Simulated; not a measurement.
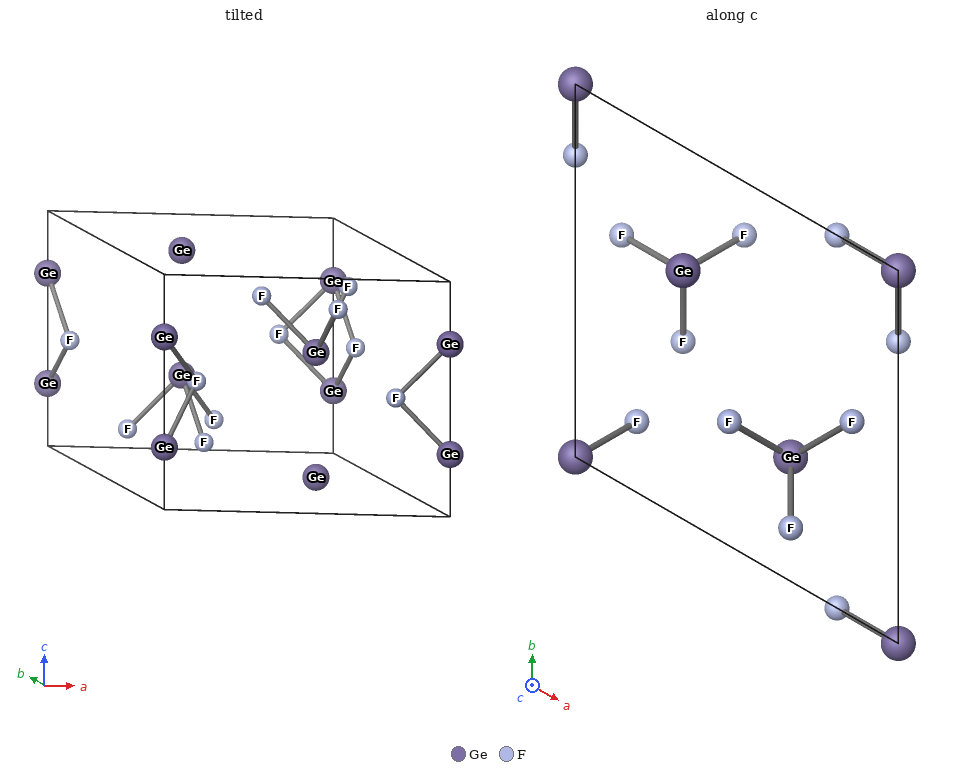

View slightly off an axis and along the c axis, drawn as a ball-and-stick model. One conventional unit cell is framed, with atoms on its boundary repeated. Cell: a = 7.49 Å, b = 7.49 Å, c = 6.32 Å, α = 90.00°, β = 90.00°, γ = 120.00°.

Starting structure: a structure type filled with these elements by a generator (whether the compound takes this form wasn't checked). Earlier steps of the study, as a rule a relaxation of our own, may have changed the cell and positions, so they can lie some per cent off the listed ones. A calculation with the program used it as input.

Q: Give a description of the structure.

A: Chemical formula Ge$_{2}$F$_{3}$. It belongs to space group R32 (No. 155) and has a rhombohedral (trigonal R) lattice. Content of the cell: 6 Ge, 9 F (Z = 3). The Ge atoms are each bonded to three F in a trigonal pyramidal arrangement at about 2.1 Å. Each F has two Ge in a bent arrangement at about 2.1 Å. The bonds build separate Ge2F3 groups.

Results below were computed with an electronic-structure code, DFT PBE, scalar-relativistic, plane waves, PAW; the settings were plane-wave cutoff 420 eV, k-points about 0.12 Å⁻¹ apart, Gaussian smearing of 0.1 eV, no spin polarisation.

Q: Does it come out as a metal, or with a gap?

A: A metal: bands cross the Fermi level.

Q: What net charge does each kind of atom have (Bader)?

A: Ge +1.13 e; F -0.75 e.

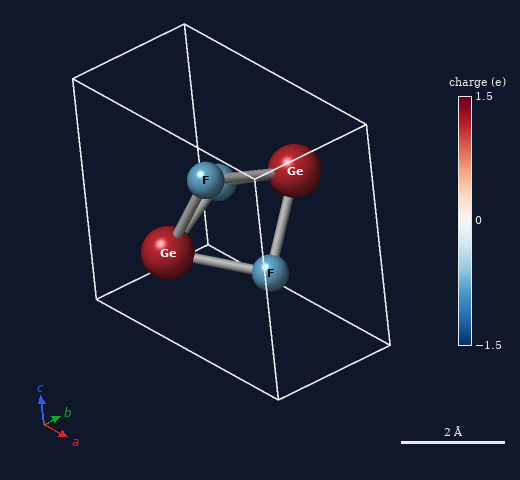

The atoms coloured by those charges. The run's cell of 5 atoms is drawn, so axes and origin can differ from the first picture.

Q: Is this the optimised geometry for these settings?

A: Yes. All forces vanish to within 0.01 eV/Å. The pressure is 0.0 GPa, close to zero.

Timing: the PBE single point behind this (5 atoms in its input) took 4.1 min of wall time on one thread of Arm Neoverse V1, with a peak memory of 1 GiB. Launch command: `dft run input.yaml --threads 1 --pin off --max-ram 2560MiB --backend cpu --events-out ev --progress --plain --runs-dir out`. The host was shared, and the program was a development build.
